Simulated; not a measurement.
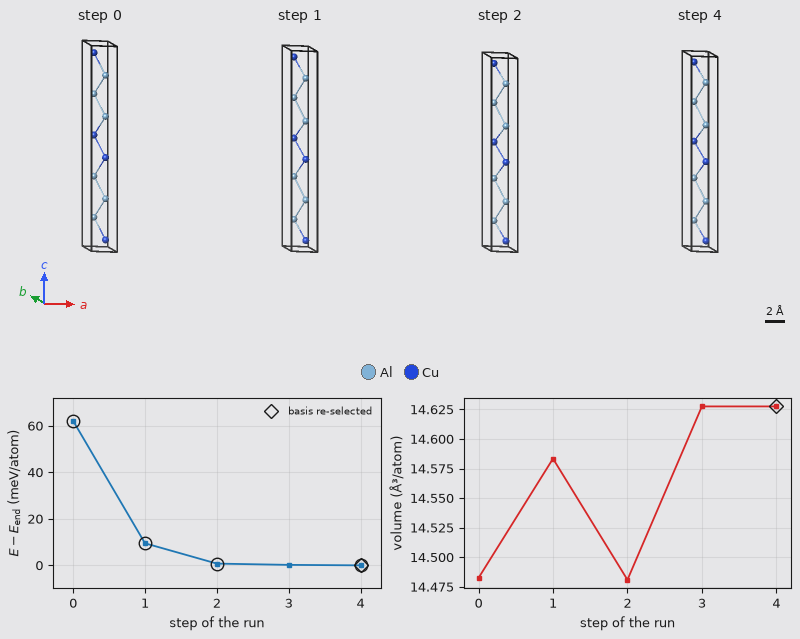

Frames of a relaxation of a crystal of Al3Cu2 (a generated structure, set up in P6_3/mmc) (coarse preliminary run), marked on the history of the run. Style: ball-and-stick. Shown: the cell of the calculation, slightly off an axis.

All numbers below come from an electronic-structure code, DFT PBE, scalar-relativistic, plane waves, PAW.

Input
```yaml
crystal:
  lattice:
    - [2.74055654, 0.0, 0.0]
    - [-1.37027827, 2.37339159, 0.0]
    - [0.0, 0.0, 22.26575857]
  atoms:
    - { symbol: Al, position: [0.33333333, 0.66666667, 0.75] }
    - { symbol: Al, position: [0.33333333, 0.66666667, 0.15] }
    - { symbol: Al, position: [0.33333333, 0.66666667, 0.35] }
    - { symbol: Al, position: [0.66666667, 0.33333333, 0.85] }
    - { symbol: Al, position: [0.66666667, 0.33333333, 0.25] }
    - { symbol: Al, position: [0.66666667, 0.33333333, 0.65] }
    - { symbol: Cu, position: [0.33333333, 0.66666667, 0.95] }
    - { symbol: Cu, position: [0.33333333, 0.66666667, 0.55] }
    - { symbol: Cu, position: [0.66666667, 0.33333333, 0.05] }
    - { symbol: Cu, position: [0.66666667, 0.33333333, 0.45] }
basis:
  ecutwfc: 420
kpoints:
  mp_grid: { grid: [6, 6, 1] }
hamiltonian:
  xc: pbe
scf:
  occupations: { method: gaussian, width: 0.1 }
  lower_state_search: "off"
output:
  forces: true
  stress: true
  eigenvalues: true
relax:
  adjacent_minimum: "off"
  f_tol: 0.04
  max_steps: 70
  cell: { stress_tol: 0.4 }
```

Command:
```bash
dft run input.yaml --threads 1 --pin off --max-ram 2560MiB --backend cpu --events-out ev --progress --plain --runs-dir out
```

### What happens along the run?

The largest moves relative to the cell, 0.19 Å, are those of Al2, Al3, Al4 and Al6. Al4 goes along +c. By element the largest moves are Al 0.19 Å, Cu 0.06 Å. The volume changes by +1.0 %, with a = b 2.741 → 2.827 Å (+3.2 %), c 22.266 → 21.135 Å (−5.1 %). Among the contacts that change: Cu7–Cu9 2.732 → 2.572 Å, Al2–Cu9 2.732 → 2.574 Å, Al1–Al4 2.732 → 2.820 Å, Cu10–Cu10 2.741 → 2.827 Å. The space group stays P6_3/mmc (No. 194). Over 3 accepted moves (4 points after the start) the energy falls by 62.1 meV per atom. Largest force component: 0.99 eV/Å at the start, 0.012 eV/Å at the end. The pressure goes from 0.75 to −0.16 GPa. The SCF was repeated once at an unchanged geometry on a basis and grid sized afresh for the cell, which shifted the energy by 0.2 meV per atom at most. Cost: 24 s on 1 thread of Arm Neoverse V2, on a shared host, peak memory 0.41 GiB. From step 0 to 1: Al atoms move most (0.15 Å), volume +0.7 %, energy −52.6 meV per atom. From step 1 to 2: Al atoms move most (0.05 Å), volume −0.7 %, energy −8.7 meV per atom. From step 2 to 4: volume +1.0 %, energy −0.8 meV per atom.

Limits of the set-up: the k-point mesh is coarse for a cell with partly filled bands.
